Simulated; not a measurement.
# The MXene Hf₃C₂O₂: bands and energy distribution curves

The MXene sheet Hf₃C₂O₂, relaxed in the plane (a = 3.276 Å in the plane). On the left, the states along lines of the zone; on the right, cuts at fixed wave vector, each scaled to its own maximum. Taken from a PBE calculation by the program (a plane-wave cutoff of 420 eV and 12 × 12 × 1 k-points). Zero is the Fermi level.

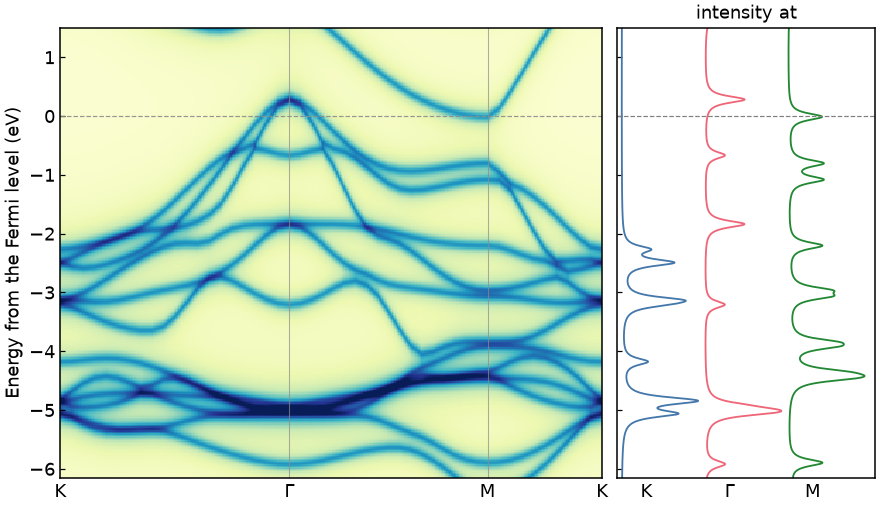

## Questions

1. At which energies does the curve at K peak, counting down from zero?
2. Is this a metal or does it have a gap?

## Answers

1. At −2.27, −2.49, −3.14 and −4.18 eV (and deeper ones).
2. Bands cross the Fermi level on this path, so the sheet is a metal in this calculation.

For this picture levels are drawn 140 meV wide (full width at half height), and joined by number between the computed points, so a crossing can look like a narrow gap; dark means much weight. Kohn–Sham levels stand in for the energies that photoemission would measure, and matrix elements, which fade or hide some bands in a real spectrum, are left out. Photoemission itself sees only the part below zero. Few states lie at the Fermi level; functionals of this kind make small gaps too small or close them. Spin–orbit coupling is left out; with Hf it would split and shift some states.

The run (SCF, states at listed k-points, fields at the nuclei and DOS, PBE, Hf3C2O2, 7 atoms, k-mesh 12×12×1, cutoff 420 eV) took 12 s on 4 threads of Arm Neoverse V1, shared host.
